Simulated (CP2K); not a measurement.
# C4H6 (cyclobutene): GFN1-xTB

Aim: the vertical ionisation energy of C4H6 (cyclobutene) at GFN1-xTB, from 2 runs. 

Program for the calculation: CP2K 2026.2.

4 further runs of the same task are left out: 4 set aside as unsound or not needed.

**1. The system as given**

C4H6: 10 atoms, total charge 0, spin state singlet. As SMILES, `C1=CCC1`. The shape is that of a PBE0-D4/def2-TZVP optimisation.

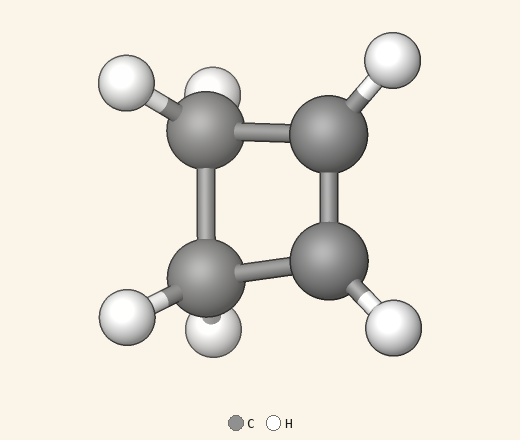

The structure, seen from a chosen angle (carbon grey, hydrogen white).

**2. The energy at GFN1-xTB**

molecule.pdb reads:

```
HETATM    1 C    MOL A   1      -0.330   1.010  -0.386  1.00  0.00           C
HETATM    2 C    MOL A   1      -1.095   0.122   0.250  1.00  0.00           C
HETATM    3 C    MOL A   1       0.016  -0.884   0.415  1.00  0.00           C
HETATM    4 C    MOL A   1       0.909   0.154  -0.328  1.00  0.00           C
HETATM    5 H    MOL A   1      -0.516   1.995  -0.801  1.00  0.00           H
HETATM    6 H    MOL A   1      -2.138   0.112   0.547  1.00  0.00           H
HETATM    7 H    MOL A   1      -0.119  -1.833  -0.111  1.00  0.00           H
HETATM    8 H    MOL A   1       0.318  -1.096   1.445  1.00  0.00           H
HETATM    9 H    MOL A   1       1.737   0.554   0.264  1.00  0.00           H
HETATM   10 H    MOL A   1       1.301  -0.184  -1.291  1.00  0.00           H
END
```

calc.inp reads:

```
&GLOBAL
 PROJECT_NAME calc
 RUN_TYPE ENERGY
 PRINT_LEVEL MEDIUM
&END GLOBAL

&FORCE_EVAL
 METHOD QS
 &DFT
  &QS
   METHOD XTB
   EPS_DEFAULT 1.0E-10
   &XTB
    GFN_TYPE TBLITE
    &TBLITE
     METHOD GFN1
    &END TBLITE
    CHECK_ATOMIC_CHARGES F
   &END XTB
  &END QS
  &POISSON
   PERIODIC NONE
   POISSON_SOLVER ANALYTIC
  &END POISSON
  &SCF
   SCF_GUESS ATOMIC
   EPS_SCF 1.0E-06
   MAX_SCF 150
   ADDED_MOS 8
   &DIAGONALIZATION
    ALGORITHM STANDARD
   &END DIAGONALIZATION
   &MIXING
    METHOD DIRECT_P_MIXING
    ALPHA 0.4
   &END MIXING
   &SMEAR ON
    METHOD FERMI_DIRAC
    ELECTRONIC_TEMPERATURE [K] 300
   &END SMEAR
  &END SCF
  &PRINT
   &MOMENTS
    PERIODIC F
    REFERENCE COM
    MAX_MOMENT 1
   &END MOMENTS
   &MO ON
    ENERGIES T
    OCCUPATION_NUMBERS T
    NDIGITS 6
    &EACH
     QS_SCF 0
    &END EACH
    ADD_LAST NUMERIC
   &END MO
   &HIRSHFELD OFF
   &END HIRSHFELD
  &END PRINT
 &END DFT
 &SUBSYS
  &CELL
   ABC 15.9 15.8 14.7
   PERIODIC NONE
  &END CELL
  &TOPOLOGY
   COORD_FILE_NAME molecule.pdb
   COORD_FILE_FORMAT PDB
   CONN_FILE_FORMAT OFF
   &CENTER_COORDINATES
   &END CENTER_COORDINATES
  &END TOPOLOGY
 &END SUBSYS
&END FORCE_EVAL
```

Started as:

```
$ OMP_NUM_THREADS=1 cp2k.psmp calc.inp > calc.out
```

Output:

```text
CP2K| version string:                                       CP2K version 2026.2
[...]
 GLOBAL| Method name                                                        CP2K
[...]
 GLOBAL| Run type                                                         ENERGY
[...]
                             - Atoms:                                         10
[...]
                             - Spherical basis functions:                     28
[...]
 Number of electrons:                                                         22
[...]
  *** SCF run converged in     8 steps ***
[...]
  Fermi energy:                                                -0.27048958551245
[...]
 TB_DIPOLE| Moment [Debye]          0.22728811      -0.18025951       0.02112748
 TB_DIPOLE| Derivative [a.u.]       0.00000000       0.00000000       0.00000000
[...]
 ENERGY| Total FORCE_EVAL ( QS ) energy [hartree]            -11.631157243269051
[...]
```

It took 0.22 s on 1 thread of Arm Neoverse V2, shared host.

**3. The doublet cation, same level**

molecule.pdb is that of step 2.

job.inp reads:

```
&GLOBAL
  PROJECT job
  RUN_TYPE ENERGY
  PRINT_LEVEL MEDIUM
&END GLOBAL
&FORCE_EVAL
  METHOD Quickstep
  &DFT
    CHARGE 1
    MULTIPLICITY 2
    UKS T
    &QS
      METHOD XTB
      EPS_DEFAULT 1.0E-10
      &XTB
        GFN_TYPE TBLITE
        &TBLITE
          METHOD GFN1
        &END TBLITE
        CHECK_ATOMIC_CHARGES F
      &END XTB
    &END QS
    &POISSON
      PERIODIC NONE
      POISSON_SOLVER ANALYTIC
    &END POISSON
    &SCF
      SCF_GUESS ATOMIC
      EPS_SCF 1.0E-06
      MAX_SCF 150
      ADDED_MOS 8
      &DIAGONALIZATION
        ALGORITHM STANDARD
      &END DIAGONALIZATION
      &MIXING
        METHOD DIRECT_P_MIXING
        ALPHA 0.4
      &END MIXING
      &SMEAR ON
        METHOD FERMI_DIRAC
        ELECTRONIC_TEMPERATURE [K] 300
        FIXED_MAGNETIC_MOMENT 1.0
      &END SMEAR
    &END SCF
    &PRINT
      &MOMENTS
        PERIODIC F
        REFERENCE COM
        MAX_MOMENT 1
      &END MOMENTS
      &MO ON
        ENERGIES T
        OCCUPATION_NUMBERS T
        NDIGITS 6
        &EACH
          QS_SCF 0
        &END EACH
        ADD_LAST NUMERIC
      &END MO
      &HIRSHFELD OFF
      &END HIRSHFELD
    &END PRINT
  &END DFT
  &SUBSYS
    &CELL
      ABC [angstrom] 15.9 15.8 14.7
      PERIODIC NONE
    &END CELL
    &TOPOLOGY
      COORD_FILE_NAME molecule.pdb
      COORD_FILE_FORMAT PDB
      CONN_FILE_FORMAT OFF
      &CENTER_COORDINATES
      &END CENTER_COORDINATES
    &END TOPOLOGY
  &END SUBSYS
&END FORCE_EVAL
```

Started as:

```
$ OMP_NUM_THREADS=1 cp2k.psmp -i job.inp -o job.out
```

Output:

```text
CP2K| version string:                                       CP2K version 2026.2
[...]
 GLOBAL| Method name                                                        CP2K
[...]
 GLOBAL| Run type                                                         ENERGY
[...]
                             - Atoms:                                         10
[...]
                             - Spherical basis functions:                     28
[...]
 Number of electrons:                                                         11
[...]
  *** SCF run converged in    15 steps ***
[...]
  Fermi energy:                                                -0.62583374995250
[...]
 TB_DIPOLE| Moment [Debye]         -0.21853687       0.17457372      -0.02067817
 TB_DIPOLE| Derivative [a.u.]       0.00000000       0.00000000       0.00000000
[...]
 ENERGY| Total FORCE_EVAL ( QS ) energy [hartree]            -11.075116278171935
[...]
```

Wall time 0.24 s (1 thread of Arm Neoverse V2, shared host).

**4. Results**

At GFN1-xTB:

| quantity | value |
| --- | --- |
| singlet C4H6: total energy | -11.63116 Eh |
| singlet C4H6: dipole moment (from atomic charges alone) | 0.29 D |
| singlet C4H6: HOMO energy | -11.56 eV |
| singlet C4H6: LUMO energy | -6.46 eV |
| singlet C4H6: HOMO–LUMO gap | 5.09 eV |
| doublet cation: total energy | -11.07512 Eh |
| doublet cation: HOMO energy (highest over α and β) | -19.08 eV |
| doublet cation: LUMO energy (lowest over α and β) | -18.66 eV |
| vertical ionisation energy (to the doublet cation) | 15.131 eV |

**Reading.** The vertical ionisation energy comes to 15.13 eV (349 kcal/mol). No empirical shift is applied, and without it xTB methods put this difference several eV too high. The dipole (singlet C4H6) comes from point charges on the atoms alone, without atomic dipoles, so it is partial.
